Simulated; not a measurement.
# Mg/GaN/Mg: the effect of an inserted layer, part 4 of 6

Aim: how does a layer inserted at one face change the conductance of Mg/GaN/Mg? Both electrodes are Mg hcp(0001); the barrier is GaN wurtzite(0001) (whole bilayers). In the first transport cell, after relaxation, the nearest pair of electrode and barrier is Mg–N at 2.45 Å, at a slant, at the lower face and Mg–Ga at 2.99 Å, at a slant, at the upper one. Added layers are forced onto the same net, whatever their own spacing. All share a net of side 3.22 Å, which strains the lower electrode by +0.9 % and the barrier by +0.0 %, against typed lattice constants near PBE's. The first steps treat the bulk electrodes alone.

PBE DFT, plane waves, PAW files (the session's first sound run).

So far, transmission at the Fermi level (a spin, zone mean): step 4 (transmission over a wide range of energy, inserted clean, atomic planes in the …) 0.0192; step 5 (conductance, inserted clean, atomic planes in the barrier 8) 0.0192. Also channels of the lower lead: step 4 0.882; step 5 0.901.

**6. Relaxing the interfaces, 17 atoms, inserted 1 monolayer of Pd at the left face**

This step: PBE DFT, plane waves, PAW files.

System of this step: Mg/1 monolayer of Pd/GaN/Mg. The cell holds 17 atoms: 8 Mg, 1 Pd, 4 N and 4 Ga. Its edges and angles: a = 3.220 Å, b = 3.220 Å, c = 45.163 Å, α = 90.0°, β = 90.0°, γ = 120.0°. Vacuum lies along c.

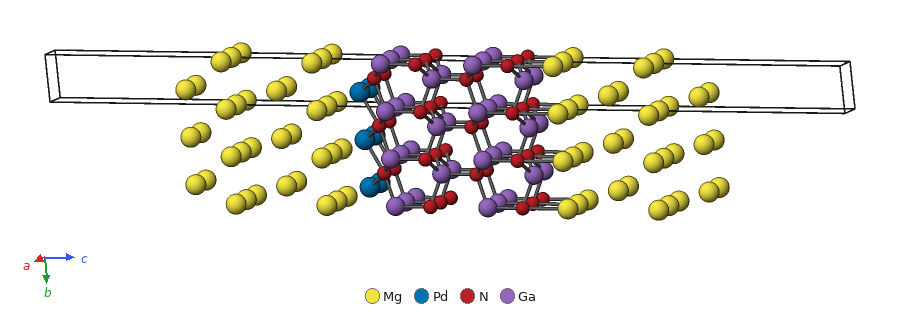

The cell of this step (magnesium yellow, palladium blue, nitrogen red, gallium purple). 2×3×1 cells are drawn. Some periodic images of atoms are drawn too.

The new interface needs a relaxation of its own, since bond lengths at the faces set the dipole and the overlap. A short slab in vacuum serves: only the barrier and the layers next to it are taken over, and later cells can add or drop layers in the barrier's middle. The dipole correction removes the field that unlike faces would set up across the vacuum.

File input.yaml:

```yaml
crystal:
  lattice:
    - [3.22, 0.0, 0.0]
    - [-1.61, 2.7886018002, 0.0]
    - [0.0, 0.0, 45.1625530555]
  atoms:
    - { symbol: Mg, position: [0.33333333, 0.66666667, 0.1771379043] }
    - { symbol: Mg, position: [0.0, 0.0, 0.2342187545] }
    - { symbol: Mg, position: [0.33333333, 0.66666667, 0.2912996048] }
    - { symbol: Mg, position: [0.0, 0.0, 0.348380455] }
    - { symbol: Pd, position: [0.33333333, 0.66666667, 0.3962116186] }
    - { symbol: "N", position: [0.66666667, 0.33333333, 0.4205680804] }
    - { symbol: Ga, position: [0.0, 0.0, 0.4348391957] }
    - { symbol: "N", position: [0.0, 0.0, 0.4785807441] }
    - { symbol: Ga, position: [0.66666667, 0.33333333, 0.4928518593] }
    - { symbol: "N", position: [0.66666667, 0.33333333, 0.5365934077] }
    - { symbol: Ga, position: [0.0, 0.0, 0.550864523] }
    - { symbol: "N", position: [0.0, 0.0, 0.5946060714] }
    - { symbol: Ga, position: [0.66666667, 0.33333333, 0.6088771866] }
    - { symbol: Mg, position: [0.0, 0.0, 0.651619545] }
    - { symbol: Mg, position: [0.33333333, 0.66666667, 0.7087003952] }
    - { symbol: Mg, position: [0.0, 0.0, 0.7657812455] }
    - { symbol: Mg, position: [0.33333333, 0.66666667, 0.8228620957] }
kpoints:
  mp_grid: { grid: [8, 8, 1] }
scf:
  occupations: { method: fermi_dirac, width: 0.1 }
  max_iter: 150
hamiltonian:
  xc: pbe
efield:
  axis: 3
  dipole_correction: true
relax:
  f_tol: 0.04
  max_steps: 60
output:
  forces: true
```

Command:

```console
$ dft run input.yaml --threads 4 --pin off --max-ram 10240MiB --backend cpu --events-out ev --progress --plain --runs-dir out
```

Numbers of over 12 decimals in the logs are rounded to 6 here.

What it wrote:

```text
[...]
Crystal: 17 atoms, lattice volume = 405.528 Å³
Basis set: ecut = 420 eV, 8059 PW (Γ), exchange–correlation on 48×48×640 points (8 copies of the dense FFT grid, shifted against one another)
Bands: 102, of which v1, the nominal top of the filled ones, is band 85 counted from 1 (84 counted from 0)
Symmetry: 6 space group operations
[...]
k-points: 10 of 64 (time reversal used)
[...]
SCF iter   1: F=—  HF=-39031.246478 eV  |F-HF|=—  |Δ(HF+E_count)|=         —  Δρ=9.82e-3  dr2=2.14e1  ethr=1.77e-3  p=-0.012 e·Å  D=-5.49e-3 V/Å  ΔV_dip=0.25 eV  dr2_dipole=1.80e1  V_vac-E_F(+/−)=3.91/3.66 eV  ⟨swp⟩=7.9  Hψ=4198  notcnv=0  defer=21
[...]
SCF iter   8: F=-39031.029181 eV  HF=-39031.029214 eV  |F-HF|=3.30e-5  |Δ(HF+E_count)|=   2.87e-6  Δρ=2.36e-5  dr2=1.95e-5  ethr=2.35e-8  p=-0.002 e·Å  D=-9.90e-4 V/Å  ΔV_dip=0.04 eV  dr2_dipole=1.44e-5  V_vac-E_F(+/−)=3.79/3.75 eV  ⟨swp⟩=4.0  Hψ=3120  notcnv=0
[...]
SCF 1 converged in 8 iterations: F = -39031.029181 eV  dr2 = 1.95e-5
[...]
relax step   1: F+E_penalty+E_count = -39031.02918137 eV  Δ(F+E_penalty+E_count) = +0.000e0 eV  max|allowed force component| = 5.138e0 eV/Å  Δτ_max = 0.0000 Å  (8 SCF iters, dr2 threshold 4.00e-5 eV, accepted)
[...]
SCF iter   6: F=-39032.113963 eV  HF=-39032.114007 eV  |F-HF|=4.34e-5  |Δ(HF+E_count)|=   2.42e-6  Δρ=4.76e-5  dr2=3.78e-5  ethr=5.88e-8  p=-0.003 e·Å  D=-1.26e-3 V/Å  ΔV_dip=0.06 eV  dr2_dipole=7.68e-6  V_vac-E_F(+/−)=3.80/3.74 eV  ⟨swp⟩=3.0  Hψ=3825  notcnv=0
[...]
SCF 2 converged in 6 iterations: F = -39032.113963 eV  dr2 = 3.78e-5
[...]
relax step   2: F+E_penalty+E_count = -39032.11396327 eV  Δ(F+E_penalty+E_count) = -1.085e0 eV  max|allowed force component| = 3.131e0 eV/Å  Δτ_max = 0.1946 Å  (6 SCF iters, dr2 threshold 1.00e-4 eV, accepted)
[...]
SCF iter   6: F=-39032.664050 eV  HF=-39032.664072 eV  |F-HF|=2.19e-5  |Δ(HF+E_count)|=   1.77e-6  Δρ=5.46e-5  dr2=2.45e-5  ethr=5.88e-8  p=-0.002 e·Å  D=-1.08e-3 V/Å  ΔV_dip=0.05 eV  dr2_dipole=1.75e-6  V_vac-E_F(+/−)=3.80/3.75 eV  ⟨swp⟩=3.0  Hψ=3827  notcnv=0
[...]
SCF 3 converged in 6 iterations: F = -39032.664050 eV  dr2 = 2.45e-5
relax step   3: F+E_penalty+E_count = -39032.66405037 eV  Δ(F+E_penalty+E_count) = -5.501e-1 eV  max|allowed force component| = 9.624e-1 eV/Å  Δτ_max = 0.1949 Å  (6 SCF iters, dr2 threshold 1.00e-4 eV, accepted)
[...]
relax step   4: F+E_penalty+E_count = -39032.86898160 eV  Δ(F+E_penalty+E_count) = -2.049e-1 eV  max|allowed force component| = 4.889e-1 eV/Å  Δτ_max = 0.2000 Å  (7 SCF iters, dr2 threshold 8.75e-5 eV, accepted)
[...]
relax step   5: F+E_penalty+E_count = -39032.95910641 eV  Δ(F+E_penalty+E_count) = -9.012e-2 eV  max|allowed force component| = 2.531e-1 eV/Å  Δτ_max = 0.1992 Å  (7 SCF iters, dr2 threshold 2.26e-5 eV, accepted)
[...]
relax step   6: F+E_penalty+E_count = -39032.98356779 eV  Δ(F+E_penalty+E_count) = -2.446e-2 eV  max|allowed force component| = 1.125e-1 eV/Å  Δτ_max = 0.1610 Å  (7 SCF iters, dr2 threshold 1.65e-5 eV, accepted)
[...]
relax step   7: F+E_penalty+E_count = -39032.98613249 eV  Δ(F+E_penalty+E_count) = -2.565e-3 eV  max|allowed force component| = 8.829e-2 eV/Å  Δτ_max = 0.0505 Å  (7 SCF iters, dr2 threshold 2.50e-6 eV, accepted)
SCF iter   1: F=—  HF=-39032.987286 eV  |F-HF|=—  |Δ(HF+E_count)|=         —  Δρ=5.30e-4  dr2=8.46e-3  ethr=7.83e-6  p=-0.000 e·Å  D=-1.16e-4 V/Å  ΔV_dip=0.01 eV  dr2_dipole=6.73e-4  V_vac-E_F(+/−)=3.77/3.77 eV  ⟨swp⟩=2.9  Hψ=1922  notcnv=0  defer=48
[...]
SCF iter   7: F=-39032.986860 eV  HF=-39032.986860 eV  |F-HF|=1.04e-7  |Δ(HF+E_count)|=   5.08e-8  Δρ=3.41e-6  dr2=9.78e-8  ethr=5.88e-11  p=-0.000 e·Å  D=-1.11e-4 V/Å  ΔV_dip=0.00 eV  dr2_dipole=1.84e-8  V_vac-E_F(+/−)=3.78/3.77 eV  ⟨swp⟩=3.0  Hψ=3751  notcnv=0
[...]
SCF 8 converged in 7 iterations: F = -39032.986860 eV  dr2 = 9.78e-8
relax step   8: F+E_penalty+E_count = -39032.98686008 eV  Δ(F+E_penalty+E_count) = -7.276e-4 eV  max|allowed force component| = 1.987e-2 eV/Å  Δτ_max = 0.0086 Å  (7 SCF iters, accepted)
SCF converged after 7 iterations
Free energy (F): -39032.986860 eV
[...]
Internal energy: -39032.802782 eV  (E = F + TS)
E sigma→0 (E₀):  -39032.894821 eV
Entropy (-TS):   -0.184078 eV (-10.828 meV/atom)
Fermi energy:    4.548723 eV
Dipole field:    D = -0.000239 V/Å  (p = -0.000535 e·Å, saw-weighted, corrected)
Work function:   Φ+ = 3.7787 eV (in doubt: plateau slope 1.1e-2 eV/Å)   Φ− = 3.7681 eV
[...]
--- Forces (eV/Å), atoms counted from 1 ---
  atom   1  Mg     0.00000000    -0.00000000    -0.00089202
  atom   2  Mg     0.00000000     0.00000000     0.00332017
  atom   3  Mg     0.00000000    -0.00000000    -0.00325558
  atom   4  Mg    -0.00000000     0.00000000     0.00103543
  atom   5  Pd     0.00000000     0.00000000    -0.00639651
  atom   6  N      0.00000000    -0.00000000     0.00795833
  atom   7  Ga     0.00000000     0.00000000    -0.01029493
  atom   8  N      0.00000000     0.00000000     0.01045964
  atom   9  Ga     0.00000000    -0.00000000    -0.00709510
  atom  10  N      0.00000000    -0.00000000    -0.00136219
  atom  11  Ga     0.00000000     0.00000000     0.01117433
  atom  12  N      0.00000000     0.00000000    -0.01986733
  atom  13  Ga     0.00000000    -0.00000000     0.01699167
  atom  14  Mg     0.00000000    -0.00000000     0.00031080
  atom  15  Mg     0.00000000    -0.00000000    -0.00043478
  atom  16  Mg     0.00000000     0.00000000    -0.00205611
  atom  17  Mg     0.00000000    -0.00000000     0.00038742
  max |Σ_I F_I| component: 1.68e-5 eV/Å
--- Relaxed structure (8 steps of the walk, 8 accepted, 0 SCFs on fresh bases) ---
  F+E_penalty+E_count = -39032.98686008 eV   max|allowed force component| = 1.987e-2 eV/Å
  atoms:
    - { symbol: Mg, position: [0.333333, 0.666667, 0.165387] }
    - { symbol: Mg, position: [-2.7628510975425618e-18, 1.9592171018235222e-17, 0.222997] }
    - { symbol: Mg, position: [0.333333, 0.666667, 0.279554] }
    - { symbol: Mg, position: [0, 1.9592171018235222e-17, 0.338651] }
    - { symbol: Pd, position: [0.333333, 0.666667, 0.379827] }
    - { symbol: N, position: [0.666667, 0.333333, 0.422690] }
    - { symbol: Ga, position: [1.8412632421167805e-17, 1.9592171018235222e-17, 0.435394] }
    - { symbol: N, position: [2.048875411004753e-17, 1.9592171018235222e-17, 0.480290] }
    - { symbol: Ga, position: [0.666667, 0.333333, 0.493567] }
    - { symbol: N, position: [0.666667, 0.333333, 0.538158] }
    - { symbol: Ga, position: [1.855911028347086e-17, 1.9592171018235222e-17, 0.551501] }
    - { symbol: N, position: [2.011928020016641e-17, 1.9592171018235222e-17, 0.596110] }
    - { symbol: Ga, position: [0.666667, 0.333333, 0.610794] }
    - { symbol: Mg, position: [3.808542977608266e-17, 1.9592171018235222e-17, 0.663115] }
    - { symbol: Mg, position: [0.333333, 0.666667, 0.721376] }
    - { symbol: Mg, position: [4.040491552603174e-17, 1.9592171018235222e-17, 0.778567] }
    - { symbol: Mg, position: [0.333333, 0.666667, 0.836014] }
```

Wall time 76 s (4 threads of Arm Neoverse V1, shared host); peak memory 1.3 GiB; 5 min of CPU time.

Relaxation path:

```
step  energy less that of the first step (eV)  largest force component (eV/Å)
   1                                   0.0000                          5.1382
   2                                  -1.0848                          3.1309
   3                                  -1.6349                          0.9624
   4                                  -1.8398                          0.4889
   5                                  -1.9299                          0.2531
   6                                  -1.9544                          0.1125
   7                                  -1.9570                          0.0883
   8                                  -1.9577                          0.0199
```

The run keeps the 6 symmetry operations that it works with, so distortions that break them were not tested.

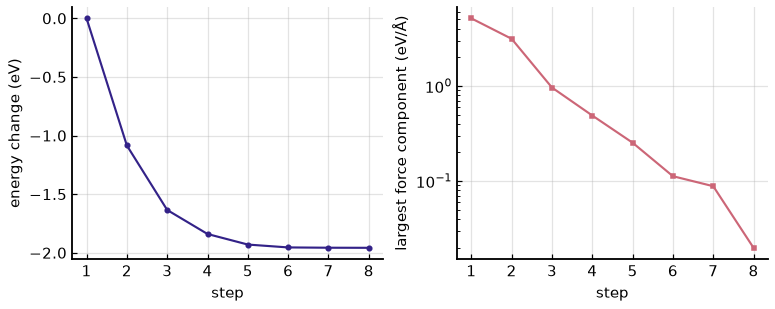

Energy and largest force along the relaxation.

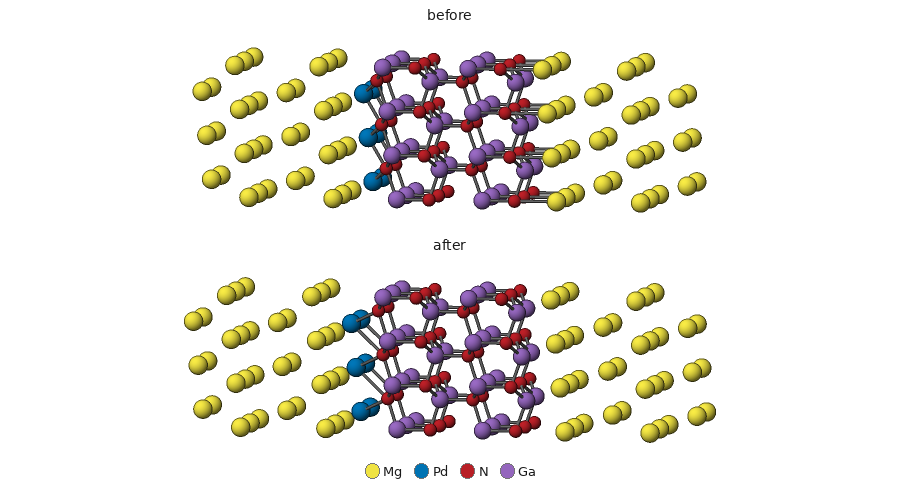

The structure before and after the relaxation, drawn at the same scale.

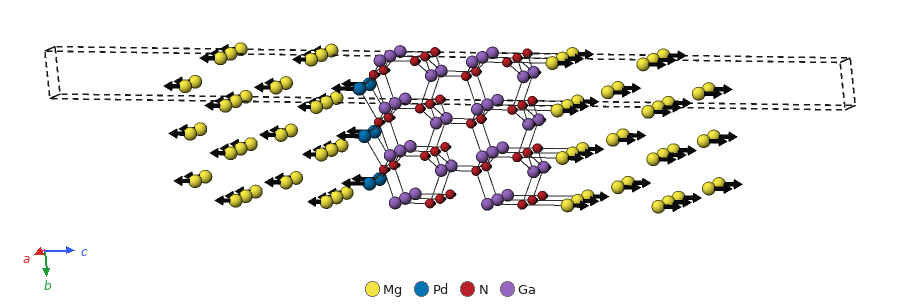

Displacements in the relaxation, exaggerated; the longest in the cell stands for 0.74 Å. 2×3×1 cells are drawn. Some periodic images of atoms are drawn too.

The atoms that moved most (Å):

```
atom     dx     dy      dz  length
 Pd5  0.000  0.000  -0.740   0.740
Mg17  0.000  0.000   0.594   0.594
Mg16  0.000  0.000   0.577   0.577
Mg15  0.000  0.000   0.572   0.572
 Mg1  0.000  0.000  -0.531   0.531
 Mg3  0.000  0.000  -0.530   0.530
Mg14  0.000  0.000   0.519   0.519
 Mg2  0.000  0.000  -0.507   0.507
```

Final coordinates:

```cif
data_structure
_symmetry_space_group_name_H-M 'P 1'
_symmetry_Int_Tables_number 1
_cell_length_a 3.2200
_cell_length_b 3.2200
_cell_length_c 45.1626
_cell_angle_alpha 90.000
_cell_angle_beta 90.000
_cell_angle_gamma 120.000
_cell_volume 405.53
loop_
_atom_site_label
_atom_site_type_symbol
_atom_site_fract_x
_atom_site_fract_y
_atom_site_fract_z
_atom_site_occupancy
Mg1 Mg 0.33333 0.66667 0.16539 1
Mg2 Mg 0.00000 0.00000 0.22300 1
Mg3 Mg 0.33333 0.66667 0.27955 1
Mg4 Mg 0.00000 0.00000 0.33865 1
Pd5 Pd 0.33333 0.66667 0.37983 1
N6 N 0.66667 0.33333 0.42269 1
Ga7 Ga 0.00000 0.00000 0.43539 1
N8 N 0.00000 0.00000 0.48029 1
Ga9 Ga 0.66667 0.33333 0.49357 1
N10 N 0.66667 0.33333 0.53816 1
Ga11 Ga 0.00000 0.00000 0.55150 1
N12 N 0.00000 0.00000 0.59611 1
Ga13 Ga 0.66667 0.33333 0.61079 1
Mg14 Mg 0.00000 0.00000 0.66312 1
Mg15 Mg 0.33333 0.66667 0.72138 1
Mg16 Mg 0.00000 0.00000 0.77857 1
Mg17 Mg 0.33333 0.66667 0.83601 1
```

Numbers from this step:

| Item | Value |
| --- | --- |
| free energy | -39032.9869 eV |
| Fermi energy | 4.549 eV |

The largest force component on a free atom ends at 0.020 eV/Å. At one or more of this run's solves the program warned of density in the dipole ramp over its bound, where dipole, forces and levels can be off.

[end of part 4 of 6]

[Logs are printed without paths, hosts, clocks, repeated set-up lines and the standing remarks that a program may print on its own settings, such as how far it seeks lower states.]

[Hosts, paths, dates, database ids (printed as entryN), source tags and the programs' standing remarks are cut or masked in the printed files.]
